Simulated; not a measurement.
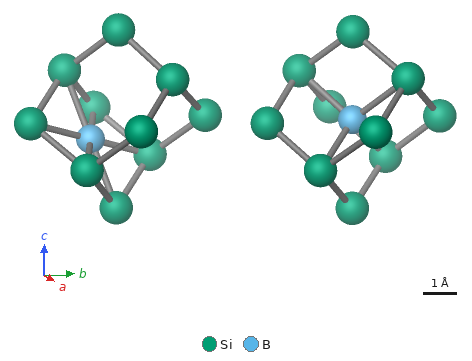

Two geometries of a defect cell of composition Si$_{64}$B, drawn at one scale. One is the start of a relaxation, the other its converged end. The picture is a ball-and-stick view of the atoms within 4.2 Å of the atom that moves most (axes of the cell of the calculation (origin shifted)), seen slightly off an axis.

Method: DFT, PBEsol, PAW, plane waves. (plane-wave cutoff 420 eV; k-point mesh 1 × 1 × 1; mesh shifted by (0.25, 0.25, 0.25); collinear spin; atoms relaxed in a fixed cell; force threshold 0.03 eV/Å; at most 80 steps)

Which geometry has the lower energy?

Answer. The left one is the relaxed one. The B atom moves most: 1.14 Å along [−1 −1 −1]. By element the largest moves are B 1.14 Å, Si 0.08 Å. The cell stays as it was. Near-neighbour distances that change, for instance: B–Si 2.409 → 3.538 Å, B–Si 2.698 → 3.562 Å, B–Si 2.728 → 3.562 Å, B–Si 2.724 → 2.236 Å. Bond angles that change, for instance: Si–B–Si 109.9° → 116.3°. Over 8 geometry steps the energy falls by 1.056 eV per cell of the calculation. Largest force component: 1 eV/Å at the start, 0.0057 eV/Å at the end.

Timing: the PBEsol relaxation behind this (65 atoms in its input) needed 2.7 min (wall time) on 7 threads of Arm Neoverse V2. The command was `dft run in.yaml --threads 7 --pin off --max-ram 26600MiB --runs-dir r --events-out ev --progress --plain`. The host was shared with other jobs. The program was a development build.
